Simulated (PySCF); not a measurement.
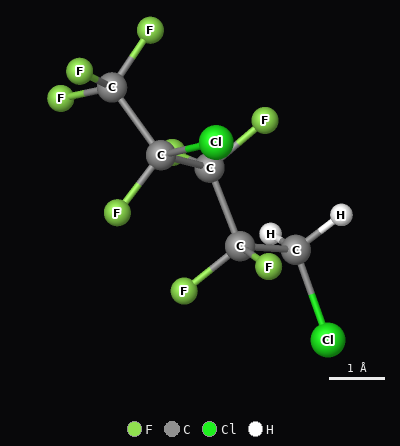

Figure 1. The input geometry (ball-and-stick view, seen at a tilt).

# NMR shielding calculation of C₅H₂Cl₂F₈

- system: C₅H₂Cl₂F₈
- method: GIAO CAM-B3LYP/6-31G* NMR shielding, non-relativistic, gas phase (PySCF 2.14.0)

The geometry comes from this level: GFN2-xTB. Figures and captions count atoms from 1; the log counts them from 0 in places.

## Input file
```
{"job": {"xc": "CAM-B3LYP", "basis": "6-31G*", "kind": "nmr", "pop": true}, "charge": 0, "multiplicity": 1}
F     -1.416208    -1.397029    -0.837698
C     -1.281194    -0.549802     0.203635
F     -1.083540    -1.314118     1.295375
C     -2.513123     0.335915     0.365445
Cl    -3.945833    -0.680444     0.654418
C     -0.001722     0.325859    -0.015564
F     -0.252674     1.245434    -0.970001
F      0.216454     1.025524     1.118459
C      1.271881    -0.475385    -0.404430
F      1.342600    -1.614507     0.318298
Cl     1.220499    -0.877739    -2.136525
C      2.570474     0.336837    -0.131020
F      2.794654     0.468077     1.171673
F      3.624698    -0.273401    -0.658496
F      2.496290     1.553721    -0.660733
H     -2.674926     0.909760    -0.547226
H     -2.375328     0.993329     1.224481
```

The first line tells a small driver script what to run in PySCF; the rest is the geometry in Å.

Run on 1 CPU thread, shared host.

Launch command:
```bash
OMP_NUM_THREADS=1 python <driver script> task.json out
```

## Log
```
coarse grid: 18608 points
cycle   1  E = -1910.0619241118  dE =  2.941e+00  |g| = 1.674e+00  |ddm| = 4.276e+00
cycle   2  E = -1909.5684501827  dE =  4.935e-01  |g| = 2.492e+00  |ddm| = 2.879e+00
cycle   3  E = -1910.5874775107  dE = -1.019e+00  |g| = 8.406e-02  |ddm| = 1.720e+00
cycle   4  E = -1910.5883529716  dE = -8.755e-04  |g| = 6.568e-02  |ddm| = 1.241e-01
cycle   5  E = -1910.5891289247  dE = -7.760e-04  |g| = 1.233e-02  |ddm| = 5.312e-02
cycle   6  E = -1910.5891561235  dE = -2.720e-05  |g| = 3.182e-03  |ddm| = 1.252e-02
cycle   7  E = -1910.5891583943  dE = -2.271e-06  |g| = 9.774e-04  |ddm| = 4.304e-03
final grid: 183112 points
cycle   8  E = -1910.5507118556  dE = -2.592e-05  |g| = 7.280e-03  |ddm| = 2.029e-02
cycle   9  E = -1910.5507069064  dE =  4.949e-06  |g| = 9.289e-03  |ddm| = 1.046e-02
cycle  10  E = -1910.5507207253  dE = -1.382e-05  |g| = 3.880e-04  |ddm| = 5.953e-03
cycle  11  E = -1910.5507207537  dE = -2.832e-08  |g| = 1.812e-04  |ddm| = 5.224e-04
cycle  12  E = -1910.5507207595  dE = -5.840e-09  |g| = 6.912e-05  |ddm| = 1.831e-04
cycle  13  E = -1910.5507207604  dE = -8.736e-10  |g| = 8.033e-06  |ddm| = 5.946e-05
```

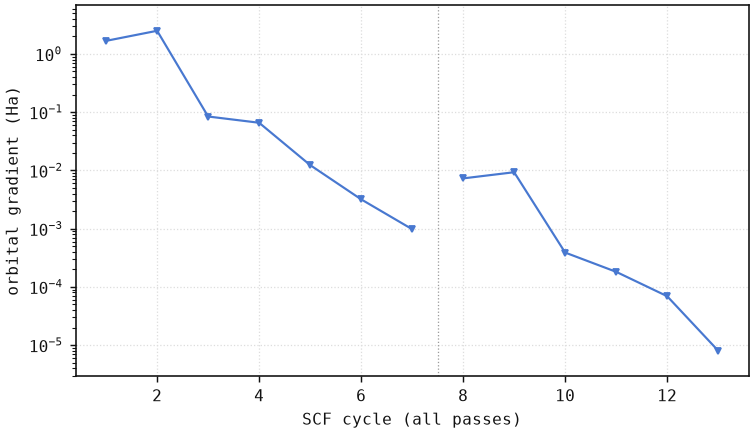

Figure 2. Convergence of the self-consistent field: orbital gradient against the SCF cycle. The dotted line marks the change from a coarse to the final integration grid. The first 7 cycles use a coarse grid, the final grid takes over at cycle 8, and the field converges after 13 cycles in all.

```
converged SCF energy = -1910.5507207604

GIAO shielding tensors (ppm)
atom      isotropic    diamagn.    paramagn.     s11        s22        s33       span
  0 F      326.890     472.783    -145.893    246.157    345.021    389.491    143.334
  1 C       77.697     241.406    -163.709     65.777     79.856     87.456     21.679
  2 F      326.550     472.594    -146.044    240.677    350.495    388.477    147.800
  3 C      149.662     251.723    -102.061    126.122    152.239    170.624     44.503
  4 Cl     921.017    1142.459    -221.442    812.547    847.128   1103.376    290.829
  5 C       80.134     245.258    -165.124     68.217     82.636     89.550     21.333
  6 F      316.999     474.429    -157.430    231.975    349.008    370.012    138.037
  7 F      332.143     475.109    -142.966    261.325    357.745    377.359    116.034
  8 C       84.570     249.149    -164.578     55.557     92.379    105.775     50.218
  9 F      349.217     473.113    -123.896    312.485    337.959    397.207     84.722
 10 Cl     685.414    1146.635    -461.221    413.722    617.832   1024.688    610.966
 11 C       72.779     244.073    -171.294     64.354     72.631     81.351     16.996
 12 F      286.864     473.668    -186.804    219.372    291.103    350.117    130.745
 13 F      282.142     466.590    -184.448    219.803    270.839    355.784    135.981
 14 F      286.274     475.966    -189.693    223.572    282.742    352.507    128.935
 15 H       28.511      29.072      -0.561     21.630     30.296     33.608     11.978
 16 H       28.619      29.167      -0.548     21.923     30.448     33.487     11.564
```

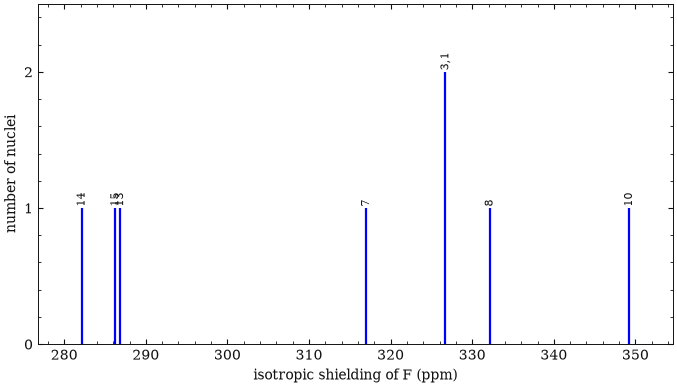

Figure 3. Isotropic shieldings of the fluorine nuclei in this fixed geometry, labelled by atom number; shielding grows to the right, so chemical shift grows to the left. The least shielded is F14 (282.1 ppm), the most shielded F10 (349.2 ppm).

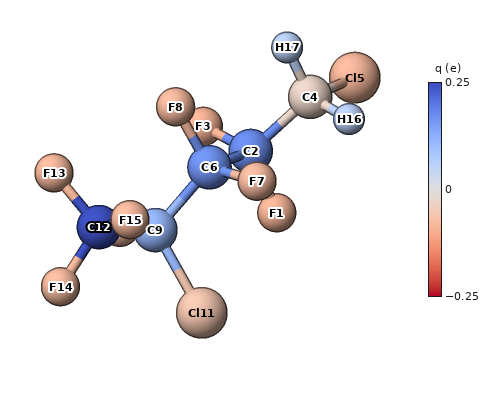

Figure 4. Hirshfeld charges, as the colour of each atom (ball-and-stick view, seen at a tilt; atoms are numbered from 1 in the order of the input). By element: F −0.09 to −0.07, C −0.03 to +0.24, Cl −0.08 to −0.06 and H +0.06 e.

## Key numbers

```tsv
quantity	value
outcome	converged
total energy	−1910.550721 hartree
HOMO	−10.36 eV
LUMO	0.83 eV
dipole moment	1.71 D
isotropic shielding, F	282.1 to 349.2 ppm
isotropic shielding, C	72.8 to 149.7 ppm
isotropic shielding, Cl	685.4 to 921.0 ppm
isotropic shielding, H	28.5 to 28.6 ppm
wall time	1.8 min
peak memory	1.3 GiB
```

Hardware: one thread of Arm Neoverse V1. The machine was shared with other jobs.
